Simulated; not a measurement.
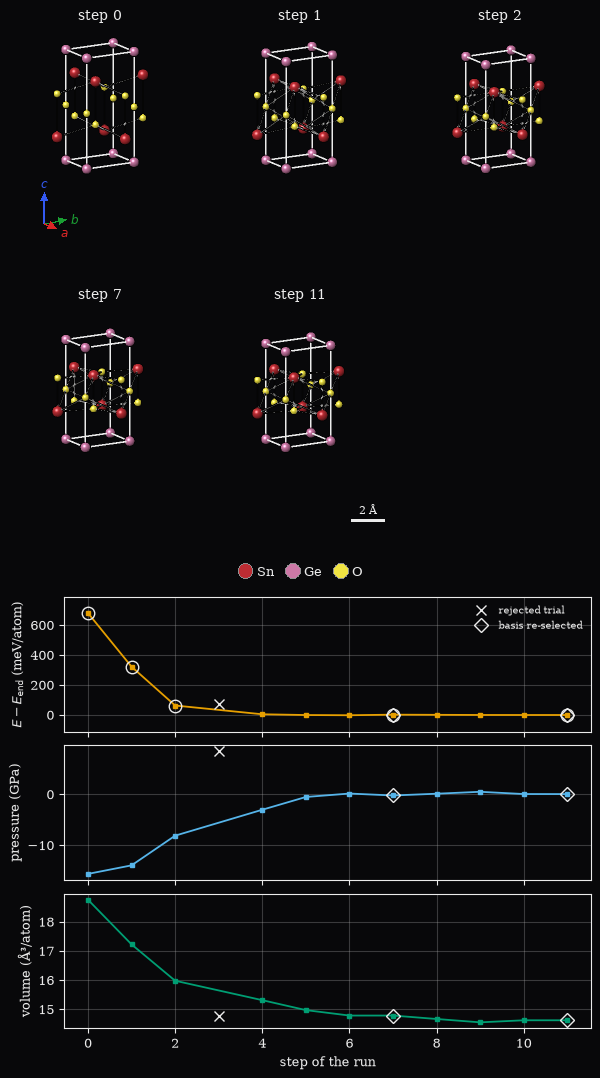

Frames of a relaxation of a crystal of Sn₂GeO₃ (a generated structure, set up in P-3m1) (coarse preliminary run), marked on the history of the run. A ball-and-stick model of the cell of the calculation, seen slightly off an axis.

Computed with DFT PBE, scalar-relativistic, plane waves, PAW. Settings: plane-wave cutoff 420 eV; k-point mesh 6 × 6 × 4; occupations gaussian; smearing width 0.1 eV; no spin polarisation; cell and atoms relaxed; force threshold 0.04 eV/Å; at most 70 steps.

Q: What happens along the run?

A: The energy falls by 681 meV per atom in 8 accepted moves (11 points after the start). The largest force component goes from 3.2 to 0.007 eV/Å. The pressure goes from −15.61 to 0.06 GPa. The line search rejected the trial step at point 3 of the run, counted from 0. The SCF was repeated twice at an unchanged geometry on a basis and grid sized afresh for the cell, which shifted the energy by 3.8 meV per atom at most. The largest moves relative to the cell, 0.39 Å, are those of Sn atoms. Largest moves by element: Sn 0.39 Å, O 0.13 Å. Ge stays in place. The volume changes by −22.0 %, with a = b 4.331 → 4.112 Å (−5.1 %), c 6.927 → 5.993 Å (−13.5 %). Near-neighbour distances that change, for instance: O–Sn 2.710 → 2.083 Å, O–Sn 3.020 → 2.605 Å, O–Sn 2.591 → 2.375 Å. The space group stays P-3m1 (No. 164). Energy changes below include the shifts from bases selected anew. From step 0 to 1: Sn atoms move most (0.19 Å), volume −8.2 %, energy −358 meV per atom. From step 1 to 2: Sn atoms move most (0.18 Å), volume −7.2 %, energy −259 meV per atom. From step 2 to 7: Sn atoms move most (0.08 Å), volume −7.5 %, energy −61.2 meV per atom. From step 7 to 11: O atoms move most (0.03 Å), volume −1.1 %, energy −2.2 meV per atom.

```json
{"step": "0", "E − E(0), meV/atom": "0.00", "largest force component, eV/Å": "3.1859", "pressure, GPa": "-15.61", "volume, Å³/atom": "18.758", "note": ""}
{"step": "1", "E − E(0), meV/atom": "-358.20", "largest force component, eV/Å": "3.0810", "pressure, GPa": "-13.93", "volume, Å³/atom": "17.228", "note": ""}
{"step": "2", "E − E(0), meV/atom": "-617.21", "largest force component, eV/Å": "1.7768", "pressure, GPa": "-8.10", "volume, Å³/atom": "15.981", "note": ""}
{"step": "3", "E − E(0), meV/atom": "-609.54", "largest force component, eV/Å": "3.2238", "pressure, GPa": "8.46", "volume, Å³/atom": "14.778", "note": "rejected"}
{"step": "4", "E − E(0), meV/atom": "-675.74", "largest force component, eV/Å": "0.3236", "pressure, GPa": "-3.01", "volume, Å³/atom": "15.315", "note": ""}
{"step": "5", "E − E(0), meV/atom": "-680.83", "largest force component, eV/Å": "0.1176", "pressure, GPa": "-0.51", "volume, Å³/atom": "14.974", "note": ""}
{"step": "6", "E − E(0), meV/atom": "-682.21", "largest force component, eV/Å": "0.0162", "pressure, GPa": "0.17", "volume, Å³/atom": "14.787", "note": ""}
{"step": "7", "E − E(0), meV/atom": "-678.45", "largest force component, eV/Å": "0.0159", "pressure, GPa": "-0.21", "volume, Å³/atom": "14.787", "note": "same geometry, new basis"}
{"step": "8", "E − E(0), meV/atom": "-679.49", "largest force component, eV/Å": "0.0490", "pressure, GPa": "0.13", "volume, Å³/atom": "14.669", "note": ""}
{"step": "9", "E − E(0), meV/atom": "-680.40", "largest force component, eV/Å": "0.0559", "pressure, GPa": "0.51", "volume, Å³/atom": "14.554", "note": ""}
{"step": "10", "E − E(0), meV/atom": "-680.61", "largest force component, eV/Å": "0.0089", "pressure, GPa": "0.07", "volume, Å³/atom": "14.625", "note": ""}
{"step": "11", "E − E(0), meV/atom": "-680.61", "largest force component, eV/Å": "0.0070", "pressure, GPa": "0.06", "volume, Å³/atom": "14.625", "note": "same geometry, new basis"}
```

Cost: the PBE cell relaxation behind this (6 atoms in its input) took 21 s on one thread of AMD EPYC 9R45 (Zen 5), with a peak memory of 0.46 GiB. Command: `dft run input.yaml --threads 1 --pin off --max-ram 2560MiB --backend cpu --events-out ev --progress --plain --runs-dir out`. The host was shared, and the program was a development build.
